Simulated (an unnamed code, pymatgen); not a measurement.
**An unknown phase: cell and symmetry from its lines**

A single-phase powder gives the lines below with neutrons of λ = 2.52 Å. Its formula is TiGeBi. Its calculated density is 9.33 g/cm³.

The pattern is calculated, not measured: kinematic powder neutron diffraction, constant wavelength, bound coherent scattering lengths of natural elements, Lorentz factor 1/(sin² θ cos θ), nuclear scattering alone (pymatgen; isotropic B of 0.74 Å² (Bi), 1.21 Å² (Ge) and 1.35 Å² (Ti)). Listed are all lines between 10° and 120°.

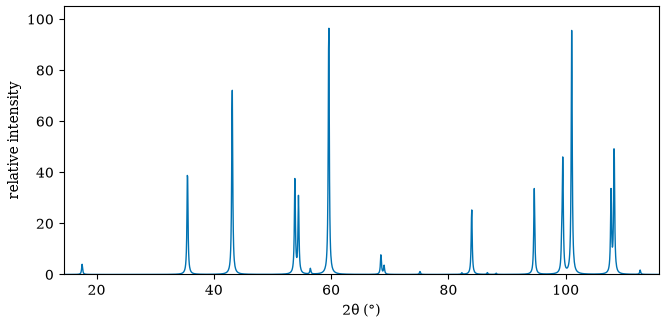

```csv
2θ (°),d (Å),I
17.539,8.2646,4.0
35.506,4.1323,41.5
43.133,3.4278,74.1
53.821,2.7839,37.2
54.435,2.7549,30.0
56.460,2.6638,2.2
59.600,2.5353,100.0
68.496,2.2389,7.9
69.030,2.2237,3.4
75.154,2.0662,1.2
82.291,1.9150,0.6
83.971,1.8836,25.8
86.644,1.8365,0.7
88.139,1.8116,0.5
94.641,1.7139,33.7
99.332,1.6529,10.9
99.509,1.6508,43.2
101.027,1.6326,95.8
107.738,1.5600,32.0
108.261,1.5549,50.1
112.699,1.5136,1.7
```

Find the lattice, the cell and the symmetry.

The lines index on tetragonal axes, where 1/d² = (h² + k²)/a² + l²/c². Least squares over the listed lines gives 1/a² = 0.070466 and 1/c² = 0.014640 Å⁻².

```
 2θ (°)  1/d² obs  hkl  1/d² calc
 17.539   0.01464  001    0.01464
 35.506   0.05856  002    0.05856
 43.133   0.08511  101    0.08511
 53.821   0.12903  102    0.12903
 54.435   0.13176  003    0.13176
 56.460   0.14093  110    0.14093
 59.600   0.15557  111    0.15557
 68.496   0.19949  112    0.19949
 69.030   0.20223  103    0.20223
 75.154   0.23425  004    0.23425
 82.291   0.27269  113    0.27270
 83.971   0.28186  200    0.28186
 86.644   0.29650  201    0.29650
 88.139   0.30471  104    0.30471
 94.641   0.34042  202    0.34042
 99.332   0.36601  005    0.36601
 99.509   0.36697  211    0.36697
101.027   0.37518  114    0.37518
107.738   0.41089  212    0.41089
108.261   0.41363  203    0.41363
112.699   0.43647  105    0.43648
```

Cell: a = 3.7671 Å, c = 8.2646 Å; volume 117.3 Å³.

In the true structure no condition holds for general hkl: the lattice is primitive. Further conditions: hk0: h+k=2n (conditions on zones mark glide planes, those on rows screw axes). Absences alone leave P4/n and P4/nmm; intensities must choose among them.

Z = ρV/(1.6605 M) = 9.33 × 117.3/(1.6605 × 329.49) = 2.00, so Z = 2.

Structure used (TiGeBi, P4/nmm (no. 129, origin choice 1)):

| site | atom | x | y | z |
| --- | --- | --- | --- | --- |
| 2c | Bi | 0 | 1/2 | 0.3768 |
| 2a | Ge | 1/2 | 1/2 | 0 |
| 2c | Ti | 0 | 1/2 | 0.7612 |

The structure is made up (other elements in a known structure type) and was relaxed with DFT (PBEsol) in that symmetry; it need not be stable.

Run times and hardware (TiGeBi), all on 4 threads of Arm Neoverse N1, shared host:

| program | run | level | atoms | k-mesh | cutoff | wall time |
| --- | --- | --- | --- | --- | --- | --- |
| pymatgen | neutron powder pattern | – | – | – | – | 2 s |
| unnamed code | cell relaxation | PBEsol | 6 | 7×7×3 | 420 eV | 20 s |

[Logs are printed without paths, hosts, clocks, repeated set-up lines and the standing remarks that a program may print on its own settings, such as how far it seeks lower states.]

[A formula made up here can match a known compound.]
